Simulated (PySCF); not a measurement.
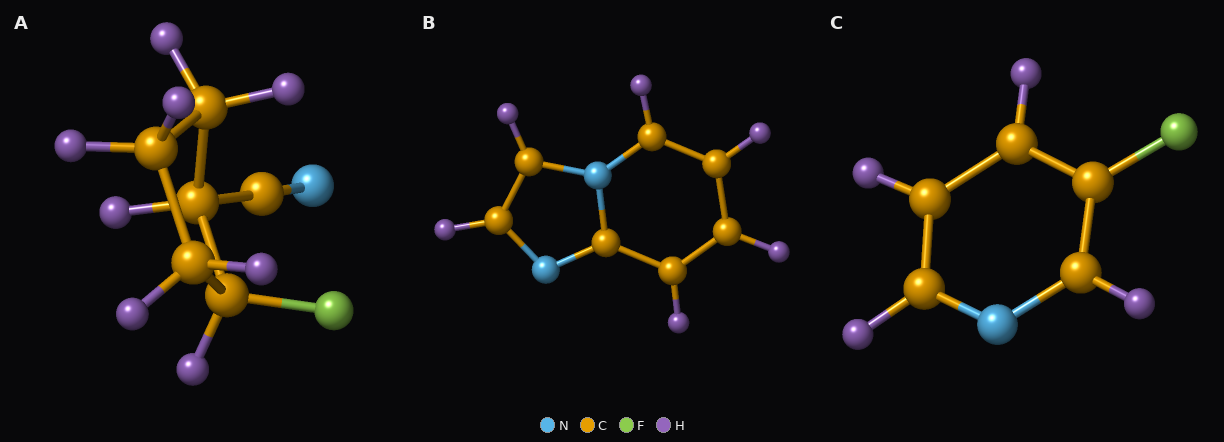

Source: calculation with PySCF.

Q: Match each picture to its SMILES.
(1) Fc1cccnc1
(2) c1ccn2ccnc2c1
(3) N#C[C@@H]1CCC[C@@H]1F

A: A is (3), B is (2), C is (1).

Run times: 3 timed runs behind this (inputs of 11 to 16 atoms) took 9.2 to 32 s of wall time each, on one thread (processor not recorded).
